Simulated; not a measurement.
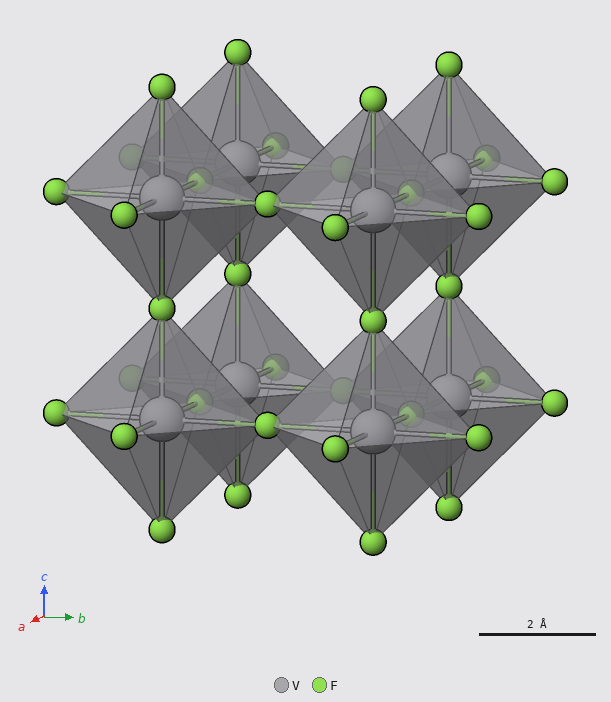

*The structure (polyhedral view of the cell of the calculation, seen slightly off an axis; polyhedra are completed across the faces of the cell). An atom can appear more than once, as a periodic image.*

# Single-point calculation, with input and output: VF₃

VF₃ (Pm-3m, 4 atoms in the cell), computed with DFT, PBE, plane waves, PAW, Ueff = 2 eV on V d.

The structure was built on a prototype by a generator; it need not be a known phase. The run did not end well.

Input file:
```yaml
crystal:
  lattice:
    - [3.8797309945, 0.0, 0.0]
    - [0.0, 3.8797309945, 0.0]
    - [0.0, 0.0, 3.8797309945]
  atoms:
    - { symbol: V, position: [0.0, 0.0, 0.0], spin: 2.0 }
    - { symbol: F, position: [0.5, 0.0, 0.0] }
    - { symbol: F, position: [0.0, 0.0, 0.5] }
    - { symbol: F, position: [0.0, 0.5, 0.0] }
basis:
  ecutwfc: 420
  ecutrho_ratio: 4
kpoints:
  mp_grid: { grid: [8, 8, 8] }
hamiltonian:
  xc: pbe
  hubbard: { sites: [{ species: V, l: d, u_eff: 2.0 }], double_counting: amf }
scf:
  occupations: { method: fermi_dirac, width: 0.001 }
output:
  forces: true
  stress: true
magnetization:
  spin_polarized: true
```

Machine: 2 threads of Arm Neoverse V2, 24 GiB of memory available, shared host.

Launch command:
```bash
dft run input.yaml --threads 2 --pin off --max-ram 2662MiB --backend cpu --events-out ev --progress --plain --runs-dir out
```

What the program printed:
```
V: projections on atomic orbitals take those of the free atom [Ne] 3s2 3p6 3d3 4s2, of charge +0.00 (hamiltonian.pseudopotentials.projection_atoms); the dataset's partial waves leave at most 5.8e-7 of an orbital's norm unspanned inside its sphere
F: projections on atomic orbitals take those of the free atom [He] 2s2 2p5, of charge +0.00 (hamiltonian.pseudopotentials.projection_atoms); the dataset's partial waves leave at most 1.6e-8 of an orbital's norm unspanned inside its sphere
Engine: dft, aarch64-unknown-linux-gnu
Pseudopotentials: kind: paw
Pseudopotential: V, paw, valence charge 13, recommended cutoff 420 eV (normal), V.paw
Pseudopotential: F, paw, valence charge 7, recommended cutoff 420 eV (normal), F.paw
Functional definition: PBE
  parameter kappa = 0.804
  parameter beta = 0.06672455060314922
  exchange = pbe_x(kappa = kappa, mu = beta*pi^2/3)
  correlation = pbe_c(beta = beta)
Crystal: 4 atoms, lattice volume = 58.399 Å³
Basis set: ecut = 420 eV, 1189 PW (Γ), exchange–correlation on 54×54×54 points (8 copies of the dense FFT grid, shifted against one another)
Bands: 22, of which v1, the nominal top of the filled ones, is band 17 counted from 1 (16 counted from 0)
Symmetry: 48 space group operations
Space group: Pm-3m (ITA 221), of the structure as read, at distance tolerance 3.9e-5 Å
Magnetic group: BNS 221.92 (UNI 1594), of the structure as read, at distance tolerance 3.9e-5 Å
k-points: 35 of 512
Non-local potential: V, projectors of the file, l = 0: 3, l = 1: 2, l = 2: 3, l = 3: 1
Non-local potential: F, projectors of the file, l = 0: 2, l = 1: 2, l = 2: 1
PAW form: soft (Blöchl's): semilocal exchange-correlation on the pseudo side does not see the compensation charge
PAW one-centre angular grid: V, 590 points (default); XC on 64 Gauss nodes
PAW one-centre angular grid: F, 110 points (default); XC on 64 Gauss nodes
Initial density: superposition of atomic densities (chi_scale 0.1, normalization cell, long waves kept (reshape's long-wave potential 0.02 eV rms))
Starting moments: Σ|m| = 2 μB on 1 of 4 sites
Initial wavefunctions: pseudopotential atomic-orbital guess
Functional: x = pbe(κ = 0.804, μ = 0.2195149727645171), c = pbe(β = 0.06672455060314922)
SCF iter   1: F=—  HF=-5345.374152 eV  |F-HF|=—  |Δ(HF+E_count)|=         —  Δρ=1.36e-1 (↑1.35e-1 ↓1.36e-1)  dr2=4.72e1  dr2_m=5.36e-2  M=1.859 μB ∫|m|=1.988 μB  β_m=1.00  ethr=3.10e-3  ⟨swp⟩=5.9  Hψ=6538  notcnv=0
preconditioner: auto → none  [metal: Δε(μ)=0.000 eV  Ē_g=9.960 eV  σ=0.001 eV  W_gap=0.06  n_scr=18 (ndim 8)  ℏωp=24.8 eV  f_vac=0.211  D(μ)=31.56/eV (n_scr^D=948)  sad-step TF]
SCF iter   2: F=—  HF=-5340.844899 eV  |F-HF|=—  |Δ(HF+E_count)|=    4.53e0  Δρ=3.68e-2 (↑3.68e-2 ↓3.05e-2)  dr2=1.41e0  dr2_m=1.24e-1  M=2.000 μB ∫|m|=2.054 μB  β_m=1.00  ethr=3.10e-3  ⟨swp⟩=3.0  Hψ=3932  notcnv=0  defer=47
preconditioner: auto → Resta (q_TF=auto, 2.493 Å⁻¹)  ε∞=4.7  [insulator: Δε(μ)=0.066 eV  Ē_g=12.824 eV  σ=0.001 eV  W_gap=0.74  n_scr=18 (ndim 8)  ℏωp=24.8 eV  f_vac=0.195  D(μ)=12.49/eV (n_scr^D=250)  ε∞_Penn≈4.7]
spin=Collinear: Resta preconditioning applied to the charge; magnetization (m = ρ↑ − ρ↓) channel mixes plain (no charge-response kernel on spin).
SCF iter   3: F=—  HF=-5340.856672 eV  |F-HF|=—  |Δ(HF+E_count)|=   1.18e-2  Δρ=1.75e-2 (↑1.75e-2 ↓1.57e-2)  dr2=5.53e-1  dr2_m=4.02e-3  M=2.000 μB ∫|m|=2.050 μB  β_m=1.00  ethr=3.10e-3  ⟨swp⟩=2.9  Hψ=3230  notcnv=0  defer=44
SCF iter   4: F=—  HF=-5340.925006 eV  |F-HF|=—  |Δ(HF+E_count)|=   6.83e-2  Δρ=8.86e-3 (↑8.86e-3 ↓8.57e-3)  dr2=1.57e-1  dr2_m=2.62e-4  M=2.000 μB ∫|m|=2.043 μB  β_m=0.30  ethr=1.63e-3  ⟨swp⟩=2.2  Hψ=2980  notcnv=0  defer=44
Mixer restart at iter 4: flushing history
spin-set hold released at iteration 4 (site moments contracting): the magnetisation degrees of freedom join the quasi-Newton model from the next iteration; the mixer history was flushed
SCF iter   5: F=—  HF=-5340.965709 eV  |F-HF|=—  |Δ(HF+E_count)|=   4.07e-2  Δρ=4.90e-3 (↑4.90e-3 ↓4.38e-3)  dr2=6.22e-2  dr2_m=3.68e-4  M=2.000 μB ∫|m|=2.035 μB  β_m=0.55  ethr=4.63e-4  ⟨swp⟩=2.0  Hψ=1817  notcnv=0  defer=44
SCF iter   6: F=—  HF=-5341.030072 eV  |F-HF|=—  |Δ(HF+E_count)|=   6.44e-2  Δρ=2.94e-3 (↑2.72e-3 ↓2.94e-3)  dr2=2.24e-2  dr2_m=1.96e-4  M=2.000 μB ∫|m|=2.024 μB  β_m=0.58  ethr=1.83e-4  ⟨swp⟩=2.4  Hψ=2521  notcnv=0  defer=44
SCF iter   7: F=—  HF=-5341.036691 eV  |F-HF|=—  |Δ(HF+E_count)|=   6.62e-3  Δρ=8.15e-4 (↑8.15e-4 ↓7.85e-4)  dr2=2.86e-3  dr2_m=5.44e-5  M=2.000 μB ∫|m|=2.018 μB  β_m=0.79  ethr=6.58e-5  ⟨swp⟩=2.0  Hψ=1911  notcnv=0  defer=44
SCF iter   8: F=—  HF=-5341.040160 eV  |F-HF|=—  |Δ(HF+E_count)|=   3.47e-3  Δρ=2.57e-4 (↑2.57e-4 ↓1.86e-4)  dr2=1.38e-4  dr2_m=3.96e-6  M=2.000 μB ∫|m|=2.017 μB  β_m=0.85  ethr=8.42e-6  ⟨swp⟩=2.4  Hψ=2514  notcnv=0  defer=44
SCF iter   9: F=—  HF=-5341.040381 eV  |F-HF|=—  |Δ(HF+E_count)|=   2.21e-4  Δρ=8.80e-5 (↑8.80e-5 ↓7.63e-5)  dr2=1.17e-5  dr2_m=4.17e-7  M=2.000 μB ∫|m|=2.017 μB  β_m=0.84  ethr=4.06e-7  ⟨swp⟩=2.5  Hψ=2578  notcnv=0  defer=44
SCF iter  10: F=—  HF=-5341.040385 eV  |F-HF|=—  |Δ(HF+E_count)|=   4.32e-6  Δρ=2.31e-5 (↑1.84e-5 ↓2.31e-5)  dr2=9.15e-7  dr2_m=3.21e-8  M=2.000 μB ∫|m|=2.018 μB  β_m=0.92  ethr=3.45e-8  ⟨swp⟩=2.5  Hψ=2698  notcnv=0  defer=44
iter 11 met the thresholds in force, and the SCF goes on: an eigenvalue changes by 0.99 meV, over its tolerance of 0.50 meV (output.eigenvalues, Limitations)
SCF iter  11: F=-5341.040384 eV  HF=-5341.040384 eV  |F-HF|=5.70e-8  |Δ(HF+E_count)|=   1.78e-6  Δρ=5.03e-6 (↑5.03e-6 ↓3.57e-6)  dr2=4.78e-8  dr2_m=1.19e-9  M=2.000 μB ∫|m|=2.018 μB  β_m=0.96  ethr=2.94e-10  ⟨swp⟩=2.6  Hψ=5368  notcnv=0
SCF iter  12: F=-5341.040384 eV  HF=-5341.040384 eV  |F-HF|=3.89e-10  |Δ(HF+E_count)|=   2.97e-8  Δρ=1.30e-6 (↑1.27e-6 ↓1.30e-6)  dr2=2.52e-9  dr2_m=1.41e-10  M=2.000 μB ∫|m|=2.018 μB  ethr=1.40e-10  ⟨swp⟩=1.8  Hψ=4664  notcnv=0
SCF 1 converged in 12 iterations: F = -5341.040384 eV  dr2 = 2.52e-9
  greatest PAW one-centre occupation: 1.000 electrons in one spin orbital (limit 2), on the V atom at site 0 (counted from 0), in its partial waves of l = 0
Symmetry: 12 space group operations
k-points: 65 of 512
Initial density: read from a saved state, or passed on in memory by an earlier SCF of this step, an earlier step, the calling program or the single point that the run made first
Starting moments: Σ|m| = 2 μB on 1 of 4 sites; this step starts from the density that it was given
SCF iter   1: F=—  HF=-5341.127907 eV  |F-HF|=—  |Δ(HF+E_count)|=         —  Δρ=3.94e-2 (↑3.94e-2 ↓2.90e-6)  dr2=2.85e-1  dr2_m=2.08e-1  M=2.000 μB ∫|m|=2.018 μB  ethr=2.94e-6  ⟨swp⟩=1.0  Hψ=20495  notcnv=0
preconditioner: auto → Resta (q_TF=auto, 2.493 Å⁻¹)  ε∞=4.7  [insulator: Δε(μ)=0.016 eV  Ē_g=12.931 eV  σ=0.001 eV  W_gap=1.00  n_scr=18 (ndim 8)  ℏωp=24.8 eV  f_vac=0.293  D(μ)=0.00/eV (n_scr^D=0)  ε∞_Penn≈4.7]
spin=Collinear: Resta preconditioning applied to the charge; magnetization (m = ρ↑ − ρ↓) channel mixes plain (no charge-response kernel on spin).
SCF iter   2: F=—  HF=-5341.262313 eV  |F-HF|=—  |Δ(HF+E_count)|=         —  Δρ=2.98e-3 (↑2.47e-3 ↓2.98e-3)  dr2=7.98e-3  dr2_m=8.89e-4  M=2.000 μB ∫|m|=2.012 μB  ethr=2.94e-6  ⟨swp⟩=1.0  Hψ=18205  notcnv=0
SCF iter   3: F=—  HF=-5341.261600 eV  |F-HF|=—  |Δ(HF+E_count)|=   7.13e-4  Δρ=3.14e-4 (↑3.14e-4 ↓1.85e-4)  dr2=4.72e-5  dr2_m=9.81e-6  M=2.000 μB ∫|m|=2.012 μB  ethr=2.94e-6  ⟨swp⟩=1.0  Hψ=9559  notcnv=0
SCF iter   4: F=—  HF=-5341.261591 eV  |F-HF|=—  |Δ(HF+E_count)|=   9.07e-6  Δρ=2.40e-5 (↑2.27e-5 ↓2.40e-5)  dr2=3.05e-7  dr2_m=1.20e-7  M=2.000 μB ∫|m|=2.012 μB  ethr=1.39e-7  ⟨swp⟩=1.0  Hψ=8800  notcnv=0
SCF iter   5: F=-5341.261591 eV  HF=-5341.261591 eV  |F-HF|=2.19e-9  |Δ(HF+E_count)|=   4.41e-8  Δρ=3.44e-6 (↑3.44e-6 ↓2.17e-6)  dr2=3.53e-9  dr2_m=3.03e-9  M=2.000 μB ∫|m|=2.012 μB  ethr=2.94e-10  ⟨swp⟩=1.0  Hψ=8970  notcnv=0
SCF iter   6: F=-5341.261591 eV  HF=-5341.261591 eV  |F-HF|=2.20e-9  |Δ(HF+E_count)|=  9.09e-12  Δρ=3.43e-6 (↑3.43e-6 ↓2.17e-6)  dr2=3.53e-9  dr2_m=3.02e-9  M=2.000 μB ∫|m|=2.012 μB  ethr=1.04e-11  ⟨swp⟩=1.0  Hψ=10253  notcnv=0
SCF 2 converged in 6 iterations: F = -5341.261591 eV  dr2 = 3.53e-9
iter 1 solved again at ethr=2.17e-7 eV; its pass at ethr=3.10e-3 eV (dr2=7.36e-5 eV) is discarded
SCF iter   1: F=—  HF=-5341.261591 eV  |F-HF|=—  |Δ(HF+E_count)|=         —  Δρ=3.67e-6 (↑3.67e-6 ↓2.06e-6)  dr2=3.79e-9  dr2_m=3.20e-9  M=2.000 μB ∫|m|=2.012 μB  β_m=0.30  ethr=2.17e-7  ⟨swp⟩=3.0  Hψ=19903  notcnv=0
eigensolver tolerance schedule: the retry pair's looser diagonalisation over-reported the residual by 19414.79 of it (diagonalisation noise at an unbounded share of the residual, at the tolerance the schedule requests for it); recorded, not acted on — ethr = c·dr2/N_el stays at c = 1.0e-1
preconditioner: auto → Resta (q_TF=auto, 2.493 Å⁻¹)  ε∞=4.7  [insulator: Δε(μ)=0.363 eV  Ē_g=12.876 eV  σ=0.001 eV  W_gap=1.00  n_scr=18 (ndim 8)  ℏωp=24.8 eV  f_vac=0.291  D(μ)=0.00/eV (n_scr^D=0)  ε∞_Penn≈4.7]
spin=Collinear: Resta preconditioning applied to the charge; magnetization (m = ρ↑ − ρ↓) channel mixes plain (no charge-response kernel on spin).
SCF iter   2: F=-5341.261591 eV  HF=-5341.261591 eV  |F-HF|=2.15e-10  |Δ(HF+E_count)|=   1.86e-8  Δρ=2.08e-6 (↑1.93e-6 ↓2.08e-6)  dr2=7.81e-10  dr2_m=1.78e-9  M=2.000 μB ∫|m|=2.012 μB  ethr=1.12e-11  ⟨swp⟩=3.6  Hψ=8151  notcnv=0
SCF 3 converged in 2 iterations: F = -5341.261591 eV  dr2 = 7.81e-10
Symmetry: 4 space group operations
k-points: 150 of 512
Initial wavefunctions: those read from a saved state, or passed on in memory by an earlier step or the calling program
iter 1 solved again at ethr=2.30e-12 eV; its pass at ethr=2.94e-6 eV (dr2=7.82e-10 eV) is discarded
SCF iter   1: F=—  HF=-5341.261591 eV  |F-HF|=—  |Δ(HF+E_count)|=         —  Δρ=2.08e-6 (↑1.94e-6 ↓2.08e-6)  dr2=7.82e-10  dr2_m=1.77e-9  M=2.000 μB ∫|m|=2.012 μB  ethr=2.30e-12  ⟨swp⟩=1.0  Hψ=35976  notcnv=0
spin=Collinear: Resta preconditioning applied to the charge; magnetization (m = ρ↑ − ρ↓) channel mixes plain (no charge-response kernel on spin).
SCF iter   2: F=—  HF=-5341.261593 eV  |F-HF|=—  |Δ(HF+E_count)|=   1.65e-6  Δρ=8.18e-5 (↑8.18e-5 ↓6.34e-5)  dr2=8.06e-6  dr2_m=2.20e-7  M=2.000 μB ∫|m|=2.012 μB  ethr=2.94e-6  ⟨swp⟩=1.0  Hψ=25982  notcnv=0
SCF iter   3: F=—  HF=-5341.261591 eV  |F-HF|=—  |Δ(HF+E_count)|=   1.69e-6  Δρ=1.25e-5 (↑1.25e-5 ↓1.04e-5)  dr2=1.90e-7  dr2_m=5.39e-9  M=2.000 μB ∫|m|=2.012 μB  ethr=3.02e-8  ⟨swp⟩=1.0  Hψ=15600  notcnv=0
SCF iter   4: F=-5341.261591 eV  HF=-5341.261591 eV  |F-HF|=1.39e-9  |Δ(HF+E_count)|=   4.34e-8  Δρ=1.16e-6 (↑1.16e-6 ↓1.07e-6)  dr2=1.62e-9  dr2_m=5.56e-11  M=2.000 μB ∫|m|=2.012 μB  ethr=2.94e-10  ⟨swp⟩=1.0  Hψ=14400  notcnv=0
SCF converged after 2 iterations
Magnetization: 2.0000 μB (18.0000 up, 16.0000 down)
Absolute magnetization: 2.0089 μB (∫|ρ↑−ρ↓|, with the PAW one-centre terms)
Spin contamination: 0.0010 ħ² per cell (⟨S²⟩ above its minimum at these occupations)
Per-site moments (μB) at R_I (Å): [(1.472104255932916, 0.800194517615625), (0.04513879521513076, 0.800194517615625), (0.045138795215130666, 0.800194517615625), (0.045138795215131026, 0.800194517615625)]
Free energy (F): -5341.261591 eV
Harris-Foulkes:  -5341.261591 eV  (|F-HF|=2.15e-10)
Internal energy: -5341.261591 eV  (E = F + TS)
E sigma→0 (E₀):  -5341.261591 eV
Fermi energy:    4.239893 eV
--- Per-component energies (eV) ---
  E_band       = -465.771632
  E_kinetic    = 950.558148
  E_local      = -3885.321176  (includes V_loc(G=0)·N_el)
  E_nonlocal   = 175.799897
  E_hartree    = 1579.008710
  E_xc         = -367.210388
  E_vxc        = -468.531697  (∫ρ·V_xc dr)
  E_hubbard    = -0.828702  (on-site DFT+U / exact-exchange correction)
  E_vhub       = -1.657404  (the Hubbard potential's part of the band-sum identity)
  E_paw        = -1714.411163  (= ΣΔE_a)
  E_vpaw       = -394.644204  (= ΣTr[D̂ρ^β])
  E_aug_tail   = 0.006621  (compensation charges beyond the density's cutoff)
  E_ewald      = -2078.863540
  E_smearing   = -0.000000  (= −TS)
  E_closure    = 0.000000  (closes the sum)
  Σ components = -5341.261591   (vs F -5341.261591, Δ=0.00e0)
DFT+U double counting: amf (around mean field; hamiltonian.hubbard.double_counting)
--- Forces (eV/Å), atoms counted from 1 ---
  atom   1  V      0.00000000     0.00000000     0.00000000
  atom   2  F      0.00000000     0.00000000    -0.00000000
  atom   3  F      0.00000000     0.00000000     0.00000000
  atom   4  F     -0.00000000     0.00000000     0.00000000
  max |Σ_I F_I| component: 1.94e-28 eV/Å
--- Stress (GPa, compression-positive) ---
        2.319957       0.013032      -0.013032
        0.013032       2.319957      -0.013032
       -0.013032      -0.013032       2.319957
  P = ⅓ Tr σ = 2.3200 GPa (23.200 kbar)
--- Band table (eV; the first three rows and the last of 130) ---
  k-point 0 ↑: bands = ["-61.6926", "-35.7199", "-35.4226", "-35.4226", "-20.2064", "-19.6287", "-19.6287", "-2.2428", "-2.1909", "-2.1909", "-0.3460", "-0.3460", "-0.3120", "-0.2946", "-0.2946", "-0.2898", "2.2111", "2.2111", "4.4209", "5.8588", "5.8588", "8.4390"]
  k-point 1 ↑: bands = ["-61.6925", "-35.7221", "-35.4273", "-35.4224", "-20.1731", "-19.6278", "-19.6133", "-2.3761", "-2.1968", "-2.1696", "-0.5031", "-0.4878", "-0.4509", "-0.3588", "-0.3090", "-0.2977", "2.2914", "2.4283", "4.5129", "5.8628", "6.1444", "8.6821"]
  k-point 2 ↑: bands = ["-61.6921", "-35.7277", "-35.4383", "-35.4220", "-20.0981", "-19.6258", "-19.5695", "-2.7994", "-2.1281", "-2.1057", "-0.8685", "-0.8378", "-0.7497", "-0.4029", "-0.3105", "-0.2951", "2.4395", "2.8757", "4.7432", "5.8734", "6.7196", "9.3800"]
  k-point 64 ↓: bands = ["-59.8505", "-34.4049", "-33.4668", "-33.4668", "-19.3722", "-19.3453", "-19.3453", "-3.6460", "-3.1771", "-3.1771", "-2.2400", "-2.0706", "-2.0706", "0.4038", "0.4038", "0.4844", "6.2175", "7.4465", "7.4465", "8.9838", "8.9838", "12.7216"]
Occupation matrices written to [file]
Error: SIGTERM received: cancelled ahead of the end of the searches for a lower state and the checks behind the self-consistent cycle: the result that stood is reported, with what was made of it, and may lie above the state on which the run would have ended. A resume of [file] goes on from the state saved last, or from a result that was left at `state.next`, and makes the searches and checks that nothing else bars: give the resume the same folder of runs
Name the folder of runs with --runs-dir
```

Outcome:

```json
{"quantity": "outcome", "value": "stopped at the time limit"}
{"quantity": "space group (tolerance 0.01 Å)", "value": "Pm-3m (221)"}
{"quantity": "electrons treated", "value": "34"}
{"quantity": "free energy", "value": "−5341.2616 eV"}
{"quantity": "Fermi energy", "value": "4.240 eV"}
{"quantity": "gap on the k-point mesh", "value": "0.36 eV"}
{"quantity": "net moment of the cell", "value": "2.00 μB"}
{"quantity": "integrated absolute moment", "value": "2.01 μB"}
{"quantity": "pressure", "value": "2.32 GPa"}
{"quantity": "largest force (length of the vector)", "value": "under 0.001 eV/Å"}
{"quantity": "wall time", "value": "69 s (CPU time 2.3 min)"}
{"quantity": "peak memory", "value": "1.1 GiB"}
```

What went wrong:

Settings chosen away from the usual ones: scf.occupations.method = "fermi_dirac", scf.occupations.width = 0.001, hamiltonian.hubbard = {"sites": [{"species": "V", "l": "d", "u_eff": 2.0}], "double_counting": "amf"}. The run was cut off by its time limit, so the output is incomplete. Notes on the run: the search outside the symmetry group is no proof of a minimum.
